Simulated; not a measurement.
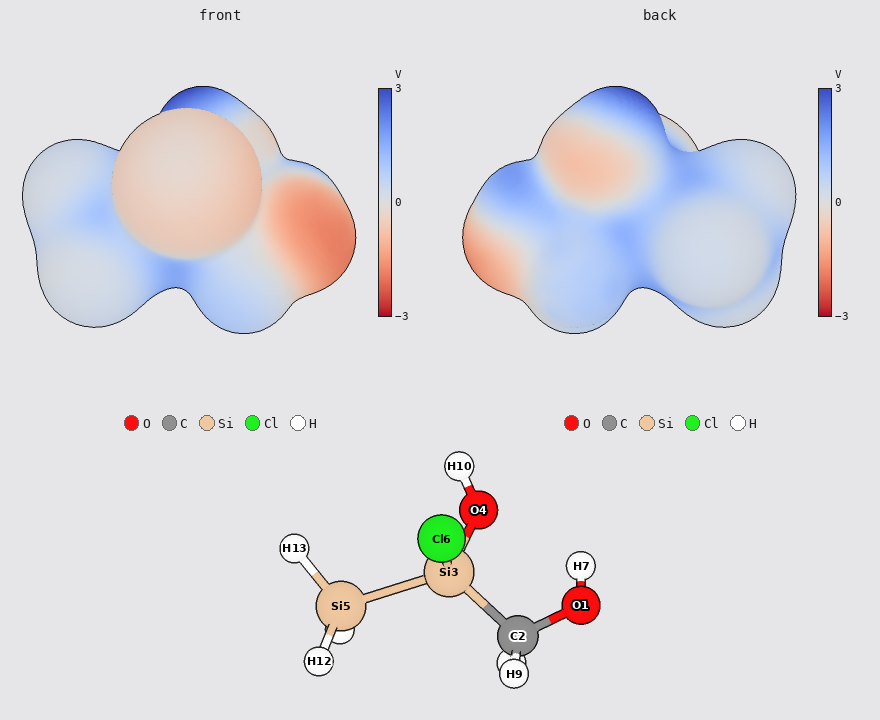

The picture shows: CH7ClO2Si2 (SMILES OC[Si](O)([SiH3])Cl). The electrostatic potential painted on the density surface at 0.002 e/bohr³, seen from the front and from behind; red is negative and blue positive. The bare structure is drawn below in the same view.

Computed with an electronic-structure code, RKS BHLYP-D4/def2-SVP.

```tsv
atom	x (Å)	y (Å)	z (Å)
O	-2.1689	-1.4265	0.6306
C	-1.0023	-1.3190	-0.1397
Si	-0.2656	0.4020	0.0128
O	-0.4171	0.6745	1.6406
Si	1.9238	0.6821	-0.7674
Cl	-1.4196	1.7970	-1.0085
H	-1.9932	-1.0502	1.4924
H	-0.2430	-2.0645	0.1493
H	-1.2599	-1.5319	-1.1814
H	-0.3051	1.5512	1.9991
H	2.8526	-0.2456	-0.0772
H	1.9663	0.4183	-2.2250
H	2.3525	2.0778	-0.5106
```

### Where is the surface potential most negative and most positive?

The most negative region (about −1.8 V) lies over O1, the most positive (about +2.9 V) over H10. O1 is a likely acceptor of a hydrogen bond.

The BHLYP-D4/def2-SVP relaxation behind this (13 atoms in its input) took 94 s (wall time) on 2 threads of Intel Xeon Platinum 8259CL (Skylake/Cascade Lake), with a peak memory of 0.37 GiB. The host was shared, and the program was a development build.
